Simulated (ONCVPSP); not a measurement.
## Pseudopotential generation for C

System: carbon (C, Z = 6), core [He], reference valence 2s2 2p2, valence charge 4.
Method: ONCV potential, PBEsol, fully relativistic, made with ONCVPSP 4.0.1.

## Input file
```
# ATOM AND REFERENCE CONFIGURATION
# atsym  z   nc   nv     iexc    psfile
  C 6.00    1    2  -116133      upf
#
#   n    l    f
    1    0    2.00
    2    0    2.00
    2    1    2.00
#
# PSEUDOPOTENTIAL AND OPTIMIZATION
# lmax
    2
#
#   l,   rc,      ep,       ncon, nbas, qcut
    0    1.25    0.00    4    8    5.50
    1    2.85    0.00    4    8    4.50
    2    2.70    0.22    5    7    3.80
#
# LOCAL POTENTIAL
# lloc, lpopt,  rc(5),   dvloc0
    4    5    1.10    1.00
#
# VANDERBILT-KLEINMAN-BYLANDER PROJECTORs
# l, nproj, debl
    0    2    0.30
    1    1    1.50
    2    2    2.80
#
# MODEL CORE CHARGE
# icmod, fcfact, rcfact
    0    0.00    0.00
#
# LOG DERIVATIVE ANALYSIS
# epsh1, epsh2, depsh
   -2.00    5.00    0.02
#
# OUTPUT GRID
# rlmax, drl
    6.00    0.01
#
# TEST CONFIGURATIONS
# ncnf
    4
# nvcnf
#   n    l    f
    2
    2    0    2.00
    2    1    1.00
#
    2
    2    0    2.00
    2    1    0.00
#
    2
    2    0    1.00
    2    1    0.00
#
    2
    2    0    0.00
    2    1    4.00
#
```

Command:
```bash
oncvpspr.x < C.dat > C.out
```

## Log (extracts)
```
ONCVPSP  (Optimized Norm-Conservinng Vanderbilt PSeudopotential)
relativistic version 4.0.1

ONCVPSP  (Optimized Norm-Conservinng Vanderbilt PSeudopotential)
relativistic version 4.0.1 03/01/2019

While it is not required under the terms of the GNU GPL, it is
suggested that you cite D. R. Hamann, Phys. Rev. B 88, 085117 (2013)
in any publication utilizing these pseudopotentials.

test_data: must have ncon+3 <= nbas <= ncon+5, l=   2
 for nproj=2
ERROR: test_data found   1 ERROR; stopping
```

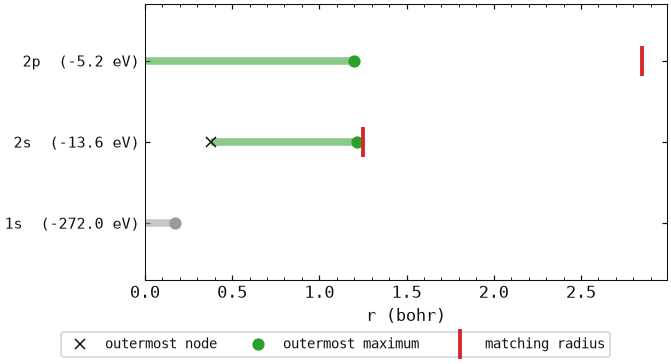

Outer shells of the all-electron reference atom: each bar runs from the outermost node (or the nucleus) to the outermost maximum of u(r); the tick is the radius chosen for the pseudo-wave. Shells without a tick have no pseudo-wave of their own. Levels, nodes and maxima are from ld1.x, scalar-relativistic.

- Radii against the shells: 2s: 1.25 bohr, outside the maximum; 2p: 2.85 bohr, outside the maximum.

## Outcome

```tsv
quantity	value
outcome	refused by the program
hardware	1 CPU thread, shared host
```

## Diagnosis

The generator stopped with the message “test_data: must have ncon+3 <= nbas <= ncon+5, l= 2”. In words: the input breaks a rule of the program on the basis size: nbas must lie between ncon + 3 and ncon + 5.

Timing: the ONCVPSP run behind this lasted 0.02 s of wall time on one thread (processor not recorded).
